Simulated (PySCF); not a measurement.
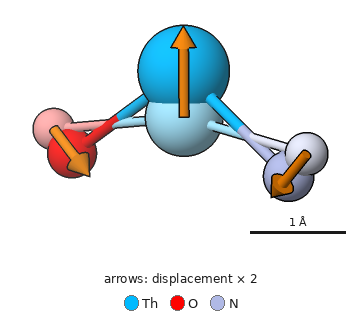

This is a relaxation of ThNO (charge −1). The starting structure is drawn faded, the final one solid; orange arrows show the displacements, magnified 2 times. The two geometries are superimposed by the best rigid fit.

A ball-and-stick model, seen from a free direction.

The start is a saddle point found before, displaced along its imaginary mode.

Computed with RKS PBE0, Th Stuttgart RSC 1997 with ECP60, O def2-SVP, N def2-SVP; non-relativistic Hamiltonian with scalar-relativistic core potentials; density fitting (PySCF 2.14.0). Set-up: symmetry kept (Cs).

**What did the optimiser do to the structure, and how much energy did it gain?**

Over 10 geometry steps the energy falls by 30.8 kJ/mol. Largest force component: 0.71 eV/Å at the start, 0.0038 eV/Å at the end. The Th atom moves most after the best rigid fit: 0.49 Å. By element the largest moves are Th 0.49 Å, N 0.37 Å, O 0.37 Å. Among the contacts that change: O–Th 2.002 → 1.964 Å. Among the angles between lasting bonds that change: O–Th–N 164.8° → 117.8°. Cost: 76 s on 2 threads of Intel(R) Xeon(R) Platinum 8259CL CPU @ 2.50GHz (Skylake/Cascade Lake) (shared host), peak memory 0.89 GiB.

Limits of the set-up: the basis has no diffuse functions, which an anion needs.
